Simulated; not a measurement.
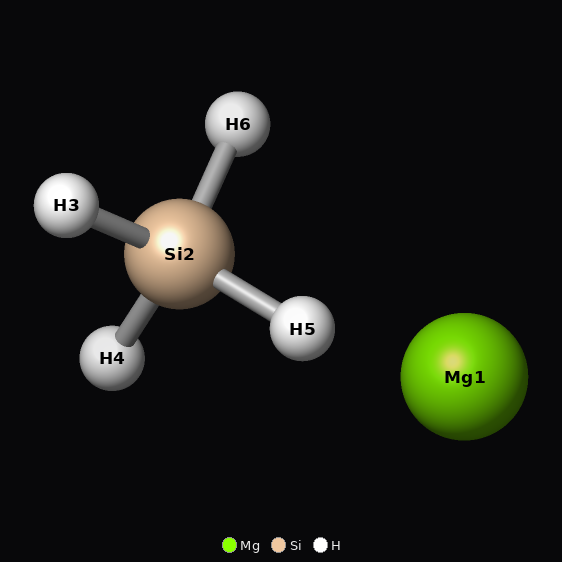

Atoms carry their numbers in the input. The computed structure is the end point of a PBE-D4/def2-SVP optimisation. No frequency run is at hand to confirm it as a minimum.

Estimate the angles H3–Si2–H4, H4–Si2–H5.

| angle | degrees |
| --- | --- |
| H3–Si2–H4 | 109.6 |
| H4–Si2–H5 | 109.3 |

Cost: the calculation behind this (6 atoms in its input) took 12 s of wall time on 2 threads of Arm Neoverse V1. The host was shared with other jobs. The program was a development build.
